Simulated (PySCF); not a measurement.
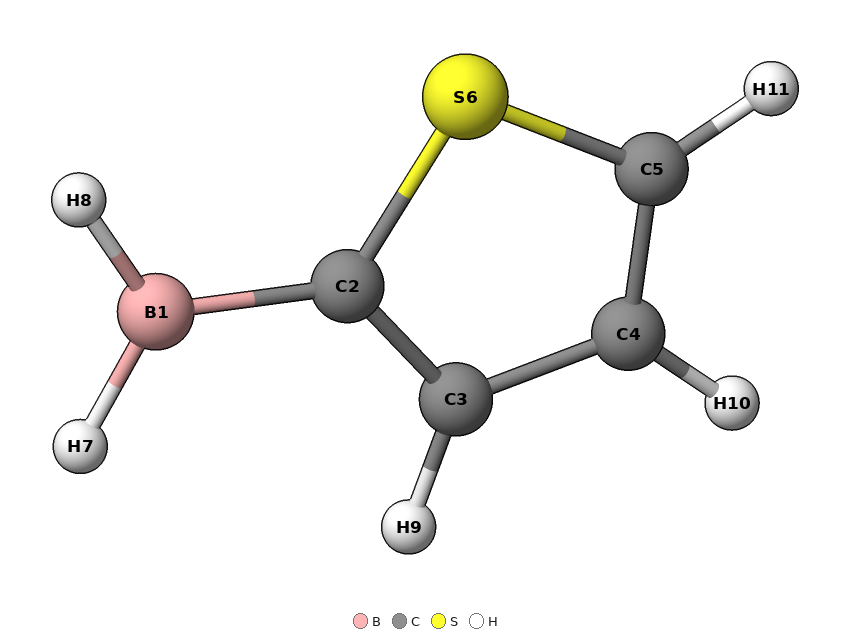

Computed geometry: PBE0-D3(BJ)/def2-SVP optimisation. No frequency run is at hand to confirm it as a minimum. Electric field gradients from the ground-state density, B3LYP/cc-pVTZ (PySCF 2.14.0), non-relativistic apart from any core potentials.

Give the largest field-gradient component, the quadrupole coupling constant and the asymmetry for 11B at B1 (Q = 40.59 mb), 33S at S6 (Q = −67.81 mb).

```json
{"atom": "B1", "V_zz (a.u.)": "0.552", "e²qQ/h (MHz)": "5.26", "η": "0.03"}
{"atom": "S6", "V_zz (a.u.)": "1.521", "e²qQ/h (MHz)": "−24.2", "η": "0.31"}
```

The B3LYP/cc-pVTZ indirect spin-spin coupling run behind this (11 atoms in its input) needed 53 s on one thread (processor not recorded).
